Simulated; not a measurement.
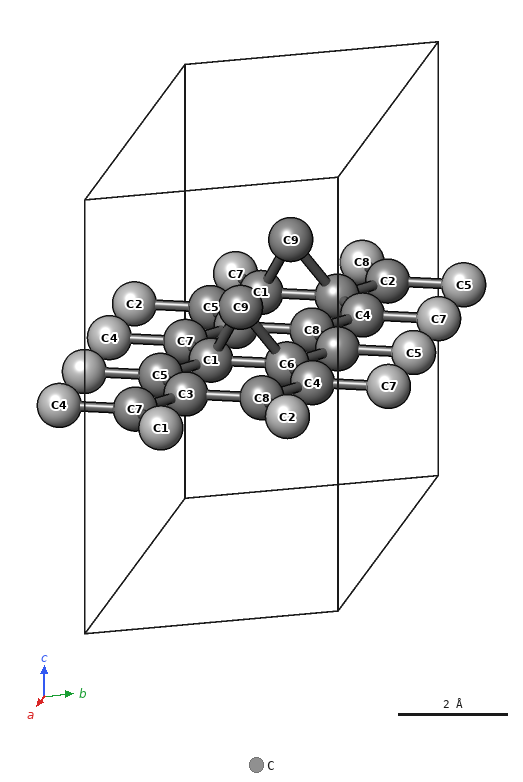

The starting structure (ball-and-stick view of the 2 × 1 repeat of the cell, with the vacuum cut short, seen slightly off an axis; neighbours outside the cell are drawn fainter; atoms are numbered from 1 in the order of the input). An atom can appear more than once, as a periodic image.

**Run report: C, geometry relaxation (part 1 of 3)**

The run: geometry relaxation of C (slab, 9 atoms in the cell). Method and program: DFT PBE+D3(BJ), scalar-relativistic, plane waves, PAW, PAW set soft_1, spin-polarised.

The input holds or restrains some coordinates. Forces given for the steps count only the free coordinates. Figures and captions count atoms from 1; the log counts them from 0 in places.

Input
```yaml
crystal:
  lattice:
    - [4.9314011406, -1.0e-10, 0.0]
    - [-2.4657005702, 4.270718664, 0.0]
    - [0.0, 0.0, 15.5]
  atoms:
    - { symbol: C, position: [0.1666666667, 0.3333333333, 0.2580645161] }
    - { symbol: C, position: [0.1666666667, 0.8333333333, 0.2580645161] }
    - { symbol: C, position: [0.6666666667, 0.3333333333, 0.2580645161] }
    - { symbol: C, position: [0.6666666667, 0.8333333333, 0.2580645161] }
    - { symbol: C, position: [0.3333333333, 0.1666666667, 0.2580645161] }
    - { symbol: C, position: [0.3333333333, 0.6666666667, 0.2580645161] }
    - { symbol: C, position: [0.8333333333, 0.1666666667, 0.2580645161] }
    - { symbol: C, position: [0.8333333333, 0.6666666667, 0.2580645161] }
    - { symbol: C, position: [0.4166666667, 0.5, 0.3391050906], spin: 2.0 }
basis:
  ecutwfc: 420
kpoints:
  mp_grid: { grid: [6, 6, 1] }
hamiltonian:
  xc: pbe
  pseudopotentials: { kind: paw, paw: { folder: soft_1 } }
  dispersion: d3bj
scf:
  occupations: { method: gaussian, width: 0.1 }
output:
  forces: true
  eigenvalues: true
  populations: true
  write_density: true
  write_potential: true
  elf: true
  volumetric_format: npy
magnetization:
  spin_polarized: true
relax:
  adjacent_minimum: "off"
  f_tol: 0.025
  max_steps: 16
  constraints: [{ sites: [0, 1, 2, 3, 4, 5, 6, 7] }, { sites: [8], fix: xy }]
efield:
  axis: 3
  dipole_correction: true
  ramp_width: 0.04
```

Machine: 1 thread of AMD EPYC 7571, 32 GiB of memory available, shared host.

Launch command:
```bash
dft run input.yaml --threads 1 --pin off --max-ram 3072MiB --backend cpu --events-out ev --progress --plain --runs-dir out
```

The program's output
```
Engine: dft, x86_64-unknown-linux-gnu
Pseudopotentials: kind: paw
Pseudopotential: C, paw, valence charge 4, recommended cutoff 420 eV (normal), [file]
Functional definition: PBE
  parameter kappa = 0.804
  parameter beta = 0.06672455060314922
  exchange = pbe_x(kappa = kappa, mu = beta*pi^2/3)
  correlation = pbe_c(beta = beta)
Crystal: 9 atoms, lattice volume = 326.440 Å³
Basis set: ecut = 420 eV, 6429 PW (Γ), exchange–correlation on 72×72×216 points (8 copies of the dense FFT grid, shifted against one another)
Bands: 28, of which v1, the nominal top of the filled ones, is band 18 counted from 1 (17 counted from 0)
Symmetry: 2 space group operations
k-points: 13 of 36 (time reversal used)
Non-local potential: C, projectors of the file, l = 0: 2, l = 1: 2, l = 2: 1
PAW form: soft (Blöchl's): semilocal exchange-correlation on the pseudo side does not see the compensation charge
PAW one-centre angular grid: C, 110 points (default); XC on 64 Gauss nodes
Initial density: superposition of atomic densities (neutral atoms: chi_scale 0, normalization atom)
Starting moments: Σ|m| = 2 μB on 1 of 9 sites
Initial wavefunctions: pseudopotential atomic-orbital guess
Functional: x = pbe(κ = 0.804, μ = 0.2195149727645171), c = pbe(β = 0.06672455060314922)
SCF iter   1: F=—  HF=-2254.865132 eV  |F-HF|=—  |Δ(HF+E_count)|=         —  Δρ=3.42e-2 (↑3.42e-2 ↓3.25e-2)  dr2=1.11e1  dr2_m=6.40e-1  M=0.448 μB ∫|m|=0.734 μB  β_m=0.30  ethr=3.10e-3  p=-0.000 e·Å  D=-6.11e-7 V/Å  ΔV_dip=0.00 eV  dr2_dipole=1.04e-2  V_vac-E_F(+/−)=7.22/7.22 eV  ⟨swp⟩=8.3  Hψ=4563  notcnv=0  defer=14
efield: sawtooth ramp at fractional position 0.7786 (placed from the atoms, in the widest stretch of the axis that holds none; the zero of the levels goes with the place), width 0.0400; the density the first Hamiltonian is built on has a dipole p = -0.000 e·Å; the dipole correction subtracts the counter field D = -6.11e-7 V/Å, which shifts the + side's vacuum level by +0.00 eV against the − side's; the planar-averaged density in the ramp window peaks in size at 6.4e-7 e/Å³
preconditioner: auto → Resta (q_TF=auto, 1.889 Å⁻¹)  ε∞=1.6  [insulator: Δε(μ)=0.107 eV  Ē_g=15.573 eV  σ=0.100 eV  W_gap=0.51  n_scr=38 (ndim 8)  ℏωp=12.3 eV  f_vac=0.691  D(μ)=1.47/eV (n_scr^D=4)  ε∞_Penn≈1.6  vacuum switching on, ρ_ref=1.8e-2 e/Å³]
spin=Collinear: Resta preconditioning applied to the charge; magnetization (m = ρ↑ − ρ↓) channel mixes plain (no charge-response kernel on spin).
SCF iter   2: F=—  HF=-2252.492730 eV  |F-HF|=—  |Δ(HF+E_count)|=    2.37e0  Δρ=2.46e-2 (↑2.03e-2 ↓2.46e-2)  dr2=4.10e0  dr2_m=3.90e-1  M=0.194 μB ∫|m|=0.692 μB  β_m=0.30  ethr=3.10e-3  p=0.033 e·Å  D=1.83e-2 V/Å  ΔV_dip=-0.28 eV  dr2_dipole=8.78e-2  V_vac-E_F(+/−)=6.07/6.35 eV  ⟨swp⟩=2.8  Hψ=1563  notcnv=0  defer=126  κ⁻¹=1.0e0(r=1)
preconditioner: auto → LDOS  [metal: Δε(μ)=0.076 eV  Ē_g=15.109 eV  σ=0.100 eV  W_gap=0.38  n_scr=38 (ndim 8)  ℏωp=12.3 eV  f_vac=0.700  D(μ)=1.42/eV (n_scr^D=4)]
spin=Collinear: LDOS preconditioning applied to the charge; magnetization (m = ρ↑ − ρ↓) channel mixes plain (no charge-response kernel on spin).
SCF iter   3: F=—  HF=-2251.636119 eV  |F-HF|=—  |Δ(HF+E_count)|=   8.57e-1  Δρ=1.69e-2 (↑1.14e-2 ↓1.69e-2)  dr2=1.61e0  dr2_m=2.38e-1  M=0.115 μB ∫|m|=0.588 μB  β_m=0.30  ethr=3.10e-3  p=-0.041 e·Å  D=-2.30e-2 V/Å  ΔV_dip=0.36 eV  dr2_dipole=7.88e-2  V_vac-E_F(+/−)=5.61/5.26 eV  ⟨swp⟩=3.3  Hψ=1570  notcnv=0  defer=110  κ⁻¹=7.9e-2(r=2)
SCF iter   4: F=—  HF=-2251.308086 eV  |F-HF|=—  |Δ(HF+E_count)|=   3.28e-1  Δρ=7.69e-3 (↑7.00e-3 ↓7.69e-3)  dr2=3.31e-2  dr2_m=1.50e-1  M=0.116 μB ∫|m|=0.456 μB  β_m=0.30  ethr=3.10e-3  p=-0.196 e·Å  D=-1.09e-1 V/Å  ΔV_dip=1.68 eV  dr2_dipole=1.83e-4  V_vac-E_F(+/−)=5.41/3.72 eV  ⟨swp⟩=4.4  Hψ=1646  notcnv=0  defer=94  κ⁻¹=9.1e-4(r=3)
SCF iter   5: F=—  HF=-2251.387765 eV  |F-HF|=—  |Δ(HF+E_count)|=   7.97e-2  Δρ=5.89e-3 (↑5.59e-3 ↓5.89e-3)  dr2=5.77e-3  dr2_m=9.60e-2  M=0.076 μB ∫|m|=0.385 μB  β_m=0.30  ethr=9.20e-5  p=-0.187 e·Å  D=-1.04e-1 V/Å  ΔV_dip=1.61 eV  dr2_dipole=2.58e-5  V_vac-E_F(+/−)=5.39/3.78 eV  ⟨swp⟩=2.3  Hψ=1294  notcnv=0  defer=92  κ⁻¹=3.7e-4(r=4)
SCF iter   6: F=—  HF=-2251.435794 eV  |F-HF|=—  |Δ(HF+E_count)|=   4.80e-2  Δρ=4.58e-3 (↑4.56e-3 ↓4.58e-3)  dr2=1.31e-3  dr2_m=6.20e-2  M=0.048 μB ∫|m|=0.326 μB  β_m=0.30  ethr=1.60e-5  p=-0.188 e·Å  D=-1.04e-1 V/Å  ΔV_dip=1.62 eV  dr2_dipole=1.34e-5  V_vac-E_F(+/−)=5.40/3.79 eV  ⟨swp⟩=2.2  Hψ=1276  notcnv=0  defer=92  κ⁻¹=6.8e-5(r=5)
SCF iter   7: F=—  HF=-2251.465142 eV  |F-HF|=—  |Δ(HF+E_count)|=   2.93e-2  Δρ=3.67e-3 (↑3.67e-3 ↓3.63e-3)  dr2=1.15e-4  dr2_m=3.98e-2  M=0.031 μB ∫|m|=0.275 μB  β_m=0.30  ethr=3.65e-6  p=-0.191 e·Å  D=-1.06e-1 V/Å  ΔV_dip=1.64 eV  dr2_dipole=6.86e-6  V_vac-E_F(+/−)=5.42/3.78 eV  ⟨swp⟩=2.4  Hψ=1298  notcnv=0  defer=92  κ⁻¹=3.6e-6(r=6)
SCF iter   8: F=—  HF=-2251.482995 eV  |F-HF|=—  |Δ(HF+E_count)|=   1.79e-2  Δρ=2.98e-3 (↑2.89e-3 ↓2.98e-3)  dr2=1.32e-4  dr2_m=2.58e-2  M=0.019 μB ∫|m|=0.233 μB  β_m=0.30  ethr=3.20e-7  p=-0.189 e·Å  D=-1.05e-1 V/Å  ΔV_dip=1.63 eV  dr2_dipole=8.00e-6  V_vac-E_F(+/−)=5.43/3.81 eV  ⟨swp⟩=3.3  Hψ=1541  notcnv=0  defer=92  κ⁻¹=2.8e-6(r=7)
SCF iter   9: F=—  HF=-2251.494446 eV  |F-HF|=—  |Δ(HF+E_count)|=   1.15e-2  Δρ=2.41e-3 (↑2.33e-3 ↓2.41e-3)  dr2=8.79e-5  dr2_m=1.68e-2  M=0.013 μB ∫|m|=0.197 μB  β_m=0.32  ethr=3.20e-7  p=-0.190 e·Å  D=-1.05e-1 V/Å  ΔV_dip=1.63 eV  dr2_dipole=4.70e-6  V_vac-E_F(+/−)=5.44/3.81 eV  ⟨swp⟩=3.2  Hψ=1333  notcnv=0  defer=92
Mixer restart at iter 9: flushing history
spin-set hold released at iteration 9 (site moments contracting): the magnetisation degrees of freedom join the quasi-Newton model from the next iteration; the mixer history was flushed
SCF iter  10: F=—  HF=-2251.502390 eV  |F-HF|=—  |Δ(HF+E_count)|=   7.94e-3  Δρ=1.91e-3 (↑1.85e-3 ↓1.91e-3)  dr2=5.85e-5  dr2_m=1.05e-2  M=0.009 μB ∫|m|=0.164 μB  β_m=0.56  ethr=2.44e-7  p=-0.190 e·Å  D=-1.05e-1 V/Å  ΔV_dip=1.63 eV  dr2_dipole=2.05e-6  V_vac-E_F(+/−)=5.45/3.82 eV  ⟨swp⟩=3.4  Hψ=1430  notcnv=0  defer=92
density mixer auto → msr1: a metal under ldos (density of states about μ 0.45 of a free-electron gas's, 38 screened modes)
SCF iter  11: F=—  HF=-2251.516175 eV  |F-HF|=—  |Δ(HF+E_count)|=   1.38e-2  Δρ=3.89e-4 (↑3.89e-4 ↓3.70e-4)  dr2=4.38e-6  dr2_m=4.31e-4  M=0.001 μB ∫|m|=0.045 μB  β_m=0.82  ethr=4.34e-8  p=-0.191 e·Å  D=-1.06e-1 V/Å  ΔV_dip=1.64 eV  dr2_dipole=3.15e-8  V_vac-E_F(+/−)=5.48/3.84 eV  ⟨swp⟩=26.8  Hψ=10164  notcnv=0
SCF iter  12: F=—  HF=-2251.517039 eV  |F-HF|=—  |Δ(HF+E_count)|=   8.64e-4  Δρ=1.04e-4 (↑7.62e-5 ↓1.04e-4)  dr2=1.80e-5  dr2_m=2.20e-5  M=0.000 μB ∫|m|=0.011 μB  β_m=0.90  ethr=1.22e-8  p=-0.191 e·Å  D=-1.06e-1 V/Å  ΔV_dip=1.64 eV  dr2_dipole=3.95e-7  V_vac-E_F(+/−)=5.48/3.84 eV  ⟨swp⟩=19.2  Hψ=8557  notcnv=0
SCF iter  13: F=—  HF=-2251.517092 eV  |F-HF|=—  |Δ(HF+E_count)|=   5.29e-5  Δρ=4.17e-5 (↑4.17e-5 ↓3.22e-5)  dr2=1.50e-5  dr2_m=2.20e-6  M=0.000 μB ∫|m|=0.003 μB  β_m=0.79  ethr=1.22e-8  p=-0.190 e·Å  D=-1.05e-1 V/Å  ΔV_dip=1.64 eV  dr2_dipole=8.42e-7  V_vac-E_F(+/−)=5.48/3.85 eV  ⟨swp⟩=14.8  Hψ=7237  notcnv=0
SCF iter  14: F=—  HF=-2251.517093 eV  |F-HF|=—  |Δ(HF+E_count)|=   1.74e-6  Δρ=1.47e-5 (↑1.36e-5 ↓1.47e-5)  dr2=6.81e-7  dr2_m=5.35e-7  M=0.000 μB ∫|m|=0.001 μB  β_m=0.88  ethr=1.22e-8  p=-0.191 e·Å  D=-1.06e-1 V/Å  ΔV_dip=1.64 eV  dr2_dipole=5.86e-8  V_vac-E_F(+/−)=5.48/3.84 eV  ⟨swp⟩=17.9  Hψ=6859  notcnv=0
SCF iter  15: F=—  HF=-2251.517094 eV  |F-HF|=—  |Δ(HF+E_count)|=   1.11e-6  Δρ=5.56e-6 (↑5.56e-6 ↓5.39e-6)  dr2=2.24e-7  dr2_m=5.75e-8  M=0.000 μB ∫|m|=0.000 μB  β_m=0.86  ethr=1.89e-9  p=-0.191 e·Å  D=-1.06e-1 V/Å  ΔV_dip=1.64 eV  dr2_dipole=7.74e-9  V_vac-E_F(+/−)=5.48/3.84 eV  ⟨swp⟩=13.3  Hψ=5887  notcnv=0
SCF iter  16: F=-2251.517095 eV  HF=-2251.517095 eV  |F-HF|=1.63e-9  |Δ(HF+E_count)|=   1.88e-7  Δρ=1.27e-6 (↑9.40e-7 ↓1.27e-6)  dr2=5.07e-9  dr2_m=2.94e-9  M=0.000 μB ∫|m|=0.000 μB  ethr=6.23e-10  p=-0.191 e·Å  D=-1.06e-1 V/Å  ΔV_dip=1.64 eV  dr2_dipole=1.92e-11  V_vac-E_F(+/−)=5.48/3.84 eV  ⟨swp⟩=15.0  Hψ=5715  notcnv=0
WARN: the starting moments were not kept: the SCF closed with an absolute magnetisation of 9.8e-5 μB, where they sum to 2 μB in size (1 site). That is at most 0.1 of that sum. Measured as dr2_m measures the in/out step, that magnetisation stands 1.2e-9 eV from none, at or under the dr2_threshold of 1.6e-5 eV: it is no larger than a step whose dr2_m would equal this threshold. The system may hold no moment; this SCF shows only that its start led to no more than that. To try another start: raise the starting moments (crystal.atoms[].spin, magnetization.per_species, magnetization.initial_magnetization, or on a non-collinear deck that types none of these the spinor_matrix: blocks that start its atoms; where the total moment is fixed, keep their sum and leave initial_magnetization as it is; typed ones take the place of any that the run laid by itself, positive ones on a crystal's lanthanoids without a Hubbard term where scf.initial_density.shell_occupations: [] is typed) or, if the notice of its spin-set hold's release reads "site moments contracting" or "site moments show no strong build", lengthen the hold (scf.mixing.spin_hold: { on: { confirm: 4 } }). Each may lead to a state that holds a moment. A second SCF, from the converged charge density, with the starting moments and any scf.initial_density.shell_occupations laid on it anew, would have followed, and was not run: the deck does not ask for one (magnetization.retry_lost_moments is false, the default). To let it run, set magnetization.retry_lost_moments: true and run the deck again, where that key's refused combinations let it; where memory then withholds it, that run's warning says so.
SCF 1 converged in 16 iterations: F = -2251.517095 eV  dr2 = 5.07e-9
  greatest PAW one-centre occupation: 0.753 electrons in one spin orbital (limit 2), on the C atom at site 8 (counted from 0), in its partial waves of l = 0
relax step   1: F+E_penalty+E_count = -2251.51709460 eV  Δ(F+E_penalty+E_count) = +0.000e0 eV  max|allowed force component| = 4.151e0 eV/Å  Δτ_max = 0.0000 Å  (16 SCF iters, dr2 threshold 1.56e-5 eV, accepted)
Initial density: handed on by an earlier stage of this run
Starting moments: Σ|m| = 2 μB on 1 of 9 sites; this step starts from the density that it was given
Initial wavefunctions: those handed on with the density
iter 1 solved again at ethr=5.20e-4 eV; its pass at ethr=3.10e-3 eV (dr2=1.87e-1 eV) is discarded
```
